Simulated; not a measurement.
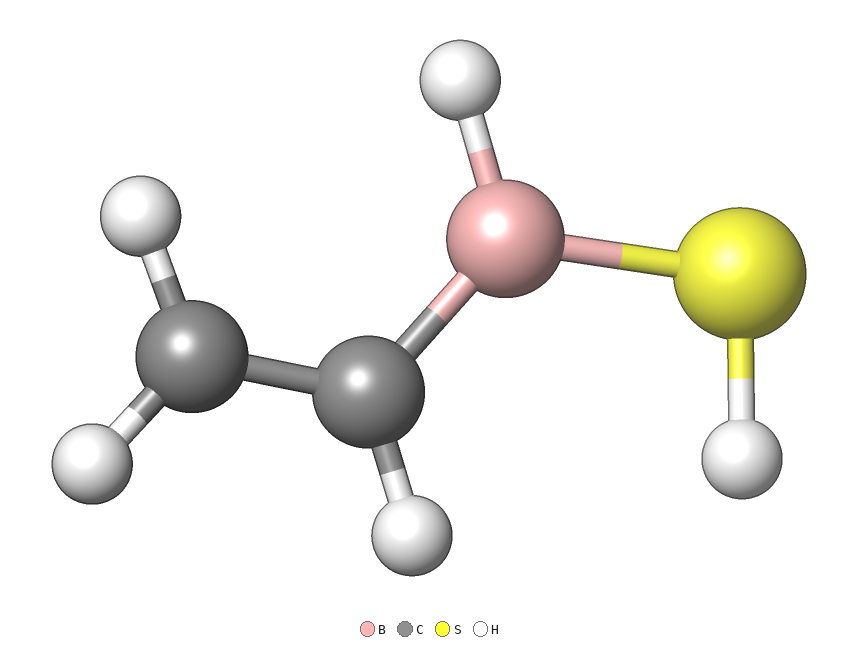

A ball-and-stick model of a molecule. Every bond is drawn as one stick, whatever its order.

Computed geometry: PBE-D4/def2-SVP optimisation. No frequency run is at hand to confirm it as a minimum.

Description:

It has 9 atoms: 2 carbon, 5 hydrogen, 1 boron and 1 sulfur (C₂H₅BS). All atoms lie on one plane. Coordination: 1 B trigonal planar; 2 C trigonal planar; 1 S bent.

The calculation behind this (9 atoms in its input) needed 76 s of wall time on 2 threads of Arm Neoverse V1. The host was shared, and the program was a development build.
